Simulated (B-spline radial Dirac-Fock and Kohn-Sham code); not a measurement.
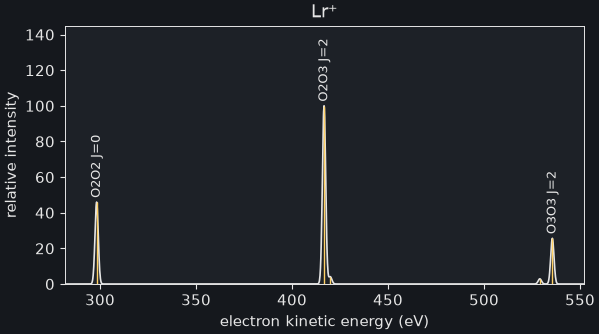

**Figure.** The Auger multiplet of an N4 hole with both final holes in O23, lines labelled by the leading pair of holes and J, broadened by 2.0 eV full width. Kinetic energies count from the vacuum level; very weak lines are left out. Lines are named by their largest jj component, which in light atoms can differ from the customary names. System: Lr⁺ ([Rn] 5f14 7s2). Level of theory: Dirac–Fock ΔSCF energies in intermediate coupling of the two holes, Coulomb rates, valence shells as spectators; calculated with a B-spline radial code.

Describe what the figure shows.

The strongest line is N4-O2O3 J=2 at 416.7 eV (56 % of the multiplet), followed by N4-O2O2 J=0 at 298.2 eV (26 %), N4-O3O3 J=2 at 535.6 eV (14 %), N4-O2O3 J=1 at 419.9 eV (2.3 %). The lines shown span 298.2 eV to 535.6 eV.
